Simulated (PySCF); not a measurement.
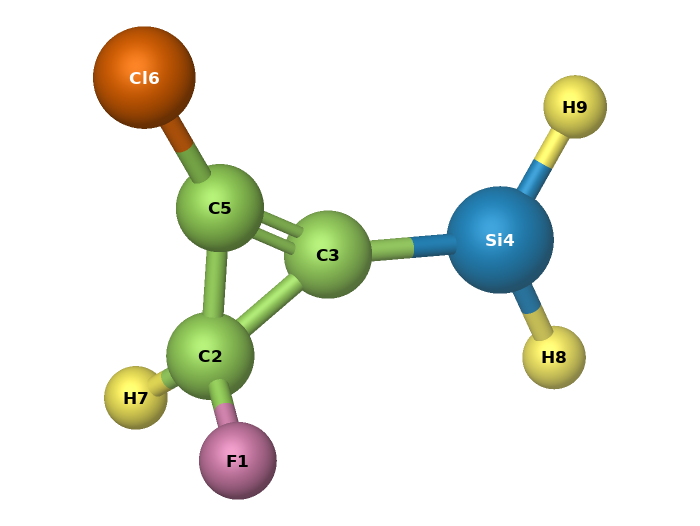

State: neutral, doublet. The computed structure is the end point of a GFN2-xTB optimisation. No frequency run is at hand to confirm it as a minimum. Computed with UKS B3LYP, pcH-1 on C Cl F H Si, non-relativistic (PySCF 2.14.0). Fermi-contact and spin-dipolar terms alone, no spin-orbit part.

Question. Which nucleus has the largest dipolar (anisotropic) hyperfine coupling?

Answer. 29Si at Si4: principal values −170.5, 84.9, 85.6 MHz.

List the isotropic and dipolar parts for the nuclei with the largest dipolar parts, one of each equivalent set.

```json
{"atom": "Si4", "isotope": "29Si", "a_iso (MHz)": "−143.1", "dipolar part (MHz)": "−170.5, 84.9, 85.6"}
{"atom": "C5", "isotope": "13C", "a_iso (MHz)": "40.8", "dipolar part (MHz)": "−27.2, −25.1, 52.3"}
{"atom": "F1", "isotope": "19F", "a_iso (MHz)": "32.5", "dipolar part (MHz)": "−25.7, −16.4, 42.1"}
{"atom": "C3", "isotope": "13C", "a_iso (MHz)": "−36.8", "dipolar part (MHz)": "−17.2, 6.3, 11.0"}
{"atom": "Cl6", "isotope": "35Cl", "a_iso (MHz)": "3.4", "dipolar part (MHz)": "−10.2, −6.6, 16.8"}
{"atom": "H8", "isotope": "1H", "a_iso (MHz)": "−46.1", "dipolar part (MHz)": "−11.3, 4.0, 7.3"}
{"atom": "H9", "isotope": "1H", "a_iso (MHz)": "−44.7", "dipolar part (MHz)": "−11.0, 3.9, 7.1"}
{"atom": "H7", "isotope": "1H", "a_iso (MHz)": "10.3", "dipolar part (MHz)": "−1.3, −0.7, 2.0"}
```

The geometry is semi-empirical. Around Si such bond lengths and angles can be off by a tenth of an ångström or more and by several degrees, and values that hang on the shape move with them.

Timing: the PySCF run behind this (9 atoms in its input) took 74 s (wall time) on one thread of AMD EPYC, with a peak memory of 0.76 GiB. The host was shared with other jobs.
